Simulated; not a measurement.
**CH2AlN (SMILES [C-]#[N+][AlH2]): density, localisation and related maps**

```xyz
5

C     1.3212    1.9521   -0.3023
Al    0.4415   -0.9304   -0.0503
N     0.9739    0.8142   -0.2028
H     1.0804   -1.9553   -1.0686
H    -0.6085   -1.2516    1.0856
```

Geometry: BLYP-D3(BJ)/def2-SVP.

All numbers below come from isolated molecule in a Gaussian basis; Kohn-Sham density functional theory, functional PBE0.

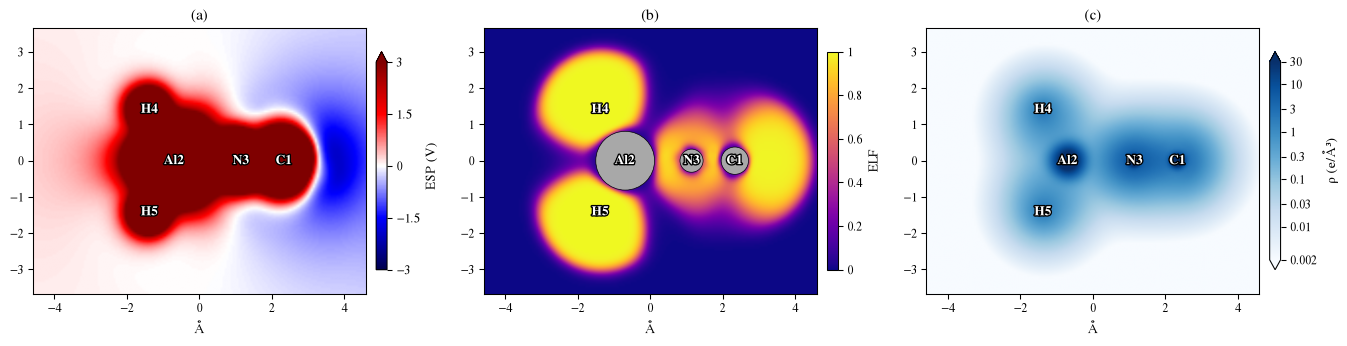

Figure 1. (a) electrostatic potential; (b) electron localisation function; (c) electron density on the molecular plane. Grey discs cover the atomic cores in the ELF map.

> What does the map show?

- The section cuts through C, Al, N and H sites.
- C–N (1.19 Å): the density is about 3.4 e/Å³ at the midpoint; the ELF peaks at about 0.90 between the atoms; a short, multiple covalent bond.
- Al–N (1.83 Å): ρ at the midpoint is about 0.75 e/Å³; the ELF peaks at about 0.90 in the valence shell of N, 0.7 Å from its nucleus, and is about 0.70 at the midpoint.
- Al–H (1.58 Å): ρ is about 0.57 e/Å³ halfway; the ELF climbs to about 1 towards the hydrogen.
- The ELF also peaks beside C1, away from the bonds: lone-pair regions.
- In this plane, outside the dense part of the molecule, the potential is most negative (−1.9 V) near C1.

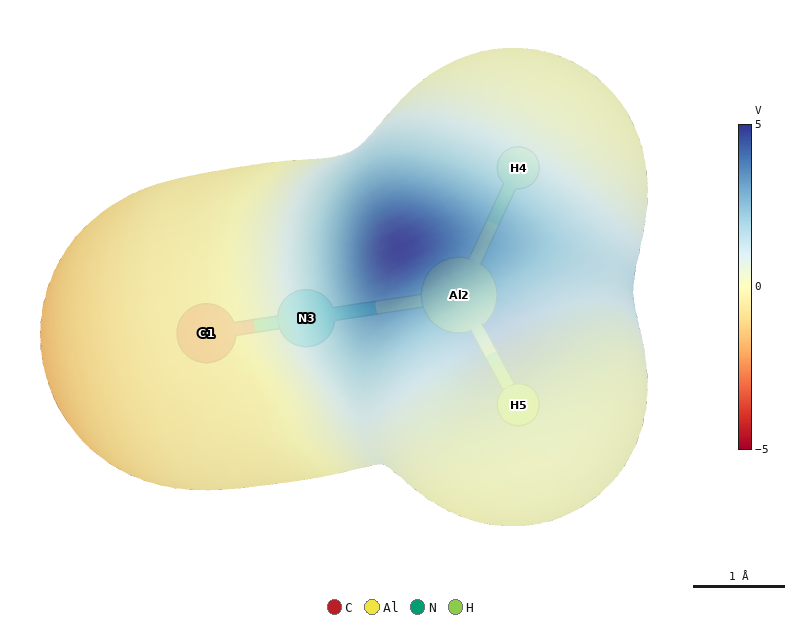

Figure 2. The electrostatic potential painted on the density surface at 0.002 e/bohr³, seen at a tilt; the colour scale runs from red (negative) to blue (positive).

> Describe the electrostatic potential map.

The most negative region (about −1.7 V) lies over C1, the most positive (about +4.9 V) over Al2.

> How polar is the molecule by this calculation?

Its dipole moment is 3.17 D.

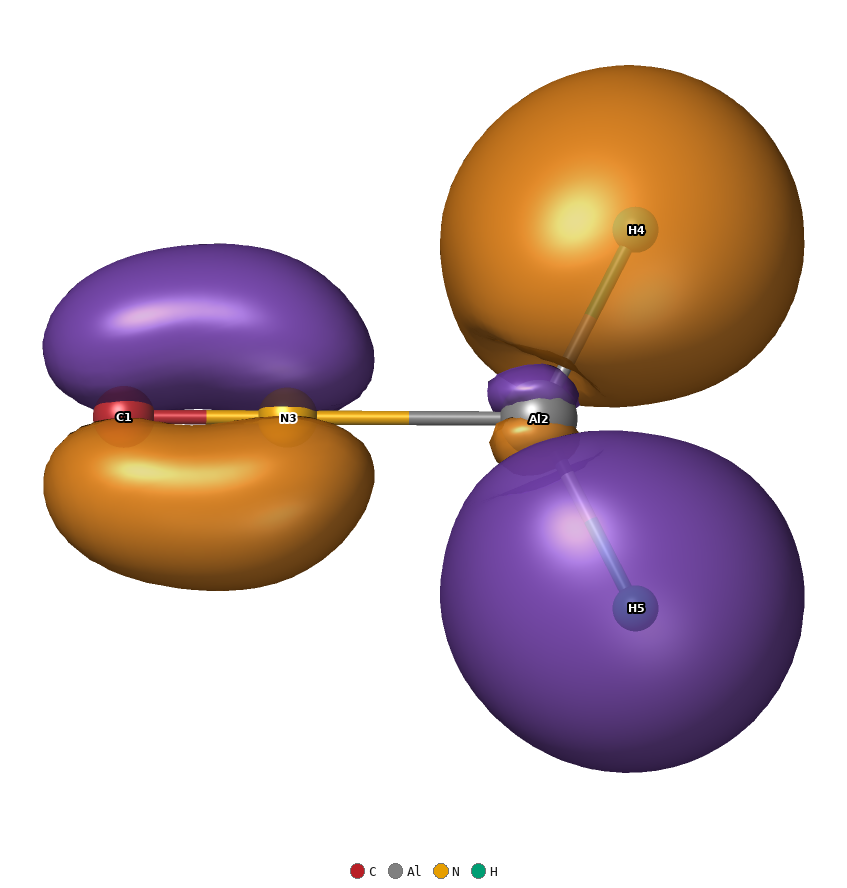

Figure 3. The HOMO−1 at ±0.08 Å⁻³ᐟ² (orange and purple are the two phases), seen at a tilt.

> What is the character of this orbital?

By Hirshfeld shares it lies mainly on Al2 (about 30 %), H4 (about 25 %), H5 (about 25 %), N3 (about 10 %) and C1 (about 5 %); it is symmetric in the molecular plane (an in-plane orbital: σ, lone-pair or in-plane π type). Its energy is −9.14 eV.

Run time: the run behind this (5 atoms in its input) took 6.9 s of wall time on one thread of AMD EPYC (Zen 3). Command: `dft run input.yaml --threads 1 --pin off --max-ram 2610MiB --events-out events.jsonl --progress --plain --runs-dir runs`. The host was shared, and the program was a development build.
